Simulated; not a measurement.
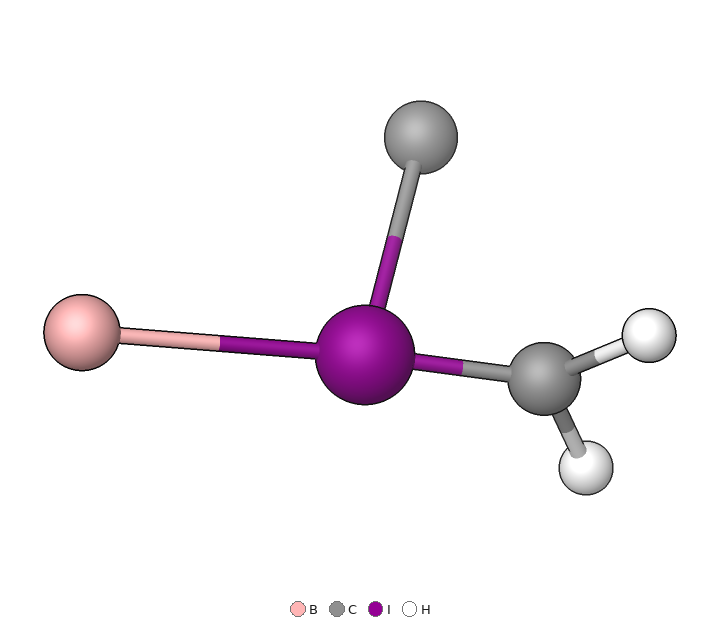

The structure as it stands in the input.

Input:

```yaml
crystal:
  periodic: [false, false, false]
  atoms:
    - {symbol: B, position_ang: [-0.680795, -2.860711, 0.542826]}
    - {symbol: C, position_ang: [-1.595208, 0.237618, -0.787265]}
    - {symbol: C, position_ang: [0.483260, 0.550098, 0.053722]}
    - {symbol: I, position_ang: [-0.013742, -0.757422, 0.220156]}
    - {symbol: H, position_ang: [1.152390, 0.809305, -0.771029]}
    - {symbol: H, position_ang: [0.423276, 1.293268, 0.853247]}
basis:
  gaussian: {orbitals: def2-SVP}
hamiltonian: {xc: pbe, dispersion: d4}
relax: {f_tol: 0.03, max_steps: 250}
```

It was started with:

```sh
dft run in.yaml --threads 2 --pin off --events-out ev --progress --plain --max-ram 4352MiB
```

Output (its end):

```
902 factors; their error is unknown
mean field -10870.44025973 eV, -399.4813112960 hartree, gradient 2.0e-5 eV, S^2 0.000000; 1 other end points of the search recorded, 0 dependent functions left out
the calculation of the forces begins
reference -10870.44029121 eV, -399.4813124530 hartree; 22, 22 occupied and 56, 56 virtual orbitals, 902 factors
Total energy: -10870.57216468 eV, -399.4861587137 hartree
Atom 0 at    -0.954722    -3.638913     1.565078 Å, force    -0.000410     0.002051    -0.003142 eV/Å
Atom 1 at    -0.312500     0.434105    -1.070203 Å, force    -0.001415    -0.003634     0.001093 eV/Å
Atom 2 at     0.431945     1.230662    -0.333860 Å, force     0.008524     0.020339    -0.002668 eV/Å
Atom 3 at    -0.896067    -2.041921     0.128332 Å, force     0.000334    -0.001012     0.001861 eV/Å
Atom 4 at     0.635990     2.196869    -0.847941 Å, force    -0.005085    -0.016870     0.005389 eV/Å
Atom 5 at     0.864535     1.091353     0.670251 Å, force    -0.001949    -0.000872    -0.002533 eV/Å
Dipole moment:     0.224357     0.322461     0.139936 e Å
```

Time and hardware: the run behind this (6 atoms in its input) needed 42 s of wall time on 2 threads of Arm Neoverse V2. The host was shared, and the program was a development build.
